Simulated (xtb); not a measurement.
# SiPN2H7 (SMILES NP(N)[SiH3]) at GFN-FF

We compute a geometry optimisation of SiPN2H7. 

Program for the calculation: xtb 6.7.1 later snapshot.

1 further run of the same task is left out (set aside as unsound or not needed).

**1. The structure to begin with**

The species is SiPN2H7 (11 atoms), meant as a singlet with charge 0. As SMILES, `NP(N)[SiH3]`. All atoms were displaced at random from a relaxed shape. The run starts from this shape.

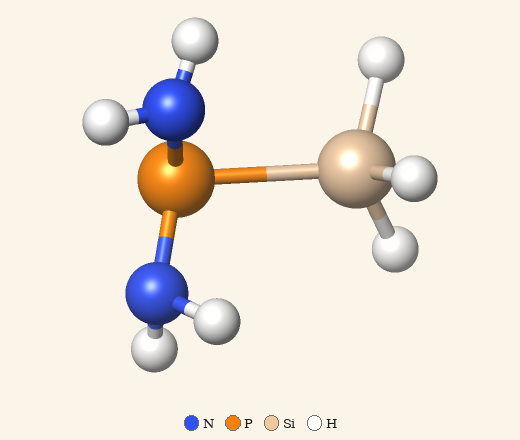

Viewed from a chosen angle; nitrogen blue, phosphorus orange, silicon light orange, hydrogen white.

**2. A structure relaxation at GFN-FF**

Input file input.inp:

```
$chrg 0
$spin 0
$end
```

Input file struc.xyz:

```xyz
11
start
N     -0.70730     1.54136     0.30479
P     -1.01704    -0.21212     0.22045
N     -0.35535    -0.60645     1.63187
Si     0.67512    -0.62022    -1.32827
H     -1.18855     1.82022     1.07205
H     -0.89236     1.95914    -0.50728
H      0.73214    -0.36031     1.74122
H     -0.41900    -1.60169     1.82330
H      0.14270    -0.19378    -2.68568
H      1.08439    -2.01458    -1.30562
H      1.88411     0.19466    -1.12761
```

The run is started by

```console
$ xtb struc.xyz --input input.inp --opt loose --gfnff | tee run.log
```

Standard output:

```text
* xtb version 6.7.1
[...]
   *** GEOMETRY OPTIMIZATION CONVERGED AFTER 13 ITERATIONS ***
[...]
         ::                     SUMMARY                     ::
         :::::::::::::::::::::::::::::::::::::::::::::::::::::
         :: total energy              -1.254272173133 Eh    ::
         :: gradient norm              0.003308152928 Eh/a0 ::
         ::.................................................::
         :: bond energy               -1.285895975133 Eh    ::
         :: angle energy               0.014902438603 Eh    ::
         :: torsion energy             0.000967162892 Eh    ::
         :: repulsion energy           0.063005917090 Eh    ::
         :: electrostat energy        -0.041528253667 Eh    ::
         :: dispersion energy         -0.005402612948 Eh    ::
         :: HB energy                 -0.000000782961 Eh    ::
         :: XB energy                  0.000000000000 Eh    ::
         :: bonded atm energy         -0.000320067008 Eh    ::
         :: external energy            0.000000000000 Eh    ::
         :: add. restraining           0.000000000000 Eh    ::
         :: total charge               0.000000000000 e     ::
[...]
molecular dipole:
                 x           y           z       tot (Debye)
 q only:       -0.059      -0.183      -0.464       1.276
           -------------------------------------------------
          |                Geometry Summary                 |
[...]
          | TOTAL ENERGY               -1.254272173133 Eh   |
          | GRADIENT NORM               0.003308152928 Eh/α |
           -------------------------------------------------
########################################################################
[WARNING] Runtime exception occurred
-1- gfnff_setup: Could not read topology file.
########################################################################
[...]
```

Standard error:

```text
normal termination of xtb
```

It also wrote xtbopt.xyz:

```text
11
 energy: -1.254272173133 gnorm: 0.003308152928 xtb: 6.7.1
N           -0.63732929065761        1.55290032996725        0.39257803124914
P           -1.05764079373302       -0.09210500735766        0.19444599396092
N           -0.35392048230491       -0.63267174855783        1.64890455615491
Si           0.60012314617046       -0.64750967361513       -1.26542358564359
H           -1.17311421853190        1.83520080936010        1.19799396177408
H           -1.02518926600838        2.02275438630561       -0.41026225170615
H            0.53432562492072       -0.15542789184666        1.63643990237458
H           -0.18563726512387       -1.61848401862757        1.53149740632203
H            0.32695179662688       -0.39285530630339       -2.67385038301385
H            1.05100607177721       -2.03194452156687       -1.31364796329509
H            1.85928467686443        0.06637264224199       -1.09945566817695
```

Run time: 0.018 s. Hardware: 1 thread of Arm Neoverse V1, shared host.

Step by step:

```
step  energy from the first frame kept (eV)
   0                                 0.0000
   1                                -0.5208
   2                                -0.6589
   3                                -0.7061
   4                                -0.7443
   5                                -0.7556
   6                                -0.7648
   7                                -0.7692
   8                                -0.7739
   9                                -0.7770
  10                                -0.7790
  11                                -0.7801
  12                                -0.7808
```

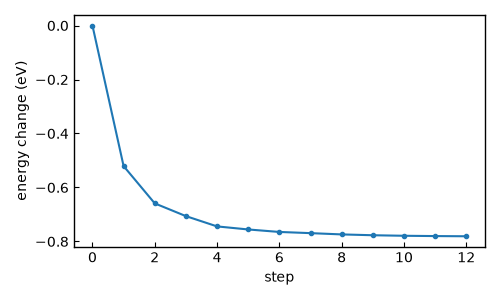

Energy along the run.

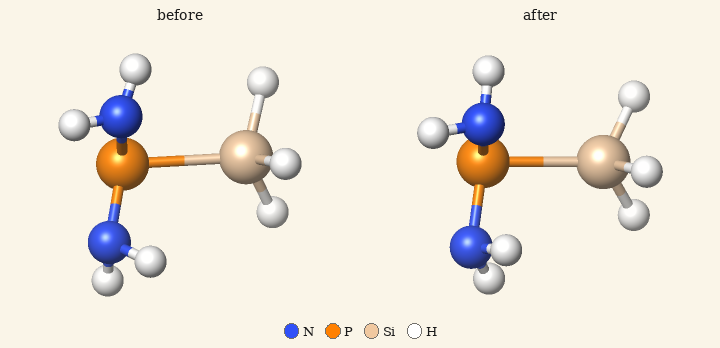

Before and after, at one scale.

After the run. Bond lengths: N1–P2 1.709 Å, P2–N3 1.704 Å, P2–Si4 2.278 Å, N1–H5 1.008 Å, N1–H6 1.008 Å, N3–H7 1.008 Å, N3–H8 1.007 Å, Si4–H9 1.457 Å, Si4–H10 1.457 Å, Si4–H11 1.457 Å. Some angles: N1–P2–N3 96.0°, N1–P2–Si4 97.5°, N3–P2–Si4 99.7°, P2–N1–H5 103.4°, P2–N1–H6 105.2°, P2–N3–H7 101.7°, P2–N3–H8 106.3°, P2–Si4–H9 116.1°, P2–Si4–H10 118.6°, P2–Si4–H11 115.9°.

**3. Outcome**

Level: GFN-FF.

| quantity | value |
| --- | --- |
| steric energy (arbitrary zero) | -1.25427 Eh |
| dipole moment (from atomic charges) | 1.28 D |
| dispersion energy | -14.18 kJ/mol |

What this shows: At the final geometry: Bond lengths: N1–P2 1.709 Å, P2–N3 1.704 Å, P2–Si4 2.278 Å, N1–H5 1.008 Å, N1–H6 1.008 Å, N3–H7 1.008 Å, N3–H8 1.007 Å, Si4–H9 1.457 Å, Si4–H10 1.457 Å, Si4–H11 1.457 Å. Some angles: N1–P2–N3 96.0°, N1–P2–Si4 97.5°, N3–P2–Si4 99.7°, P2–N1–H5 103.4°, P2–N1–H6 105.2°, P2–N3–H7 101.7°, P2–N3–H8 106.3°, P2–Si4–H9 116.1°, P2–Si4–H10 118.6°, P2–Si4–H11 115.9°. The optimisation took 13 steps and changed the energy by -0.781 eV.
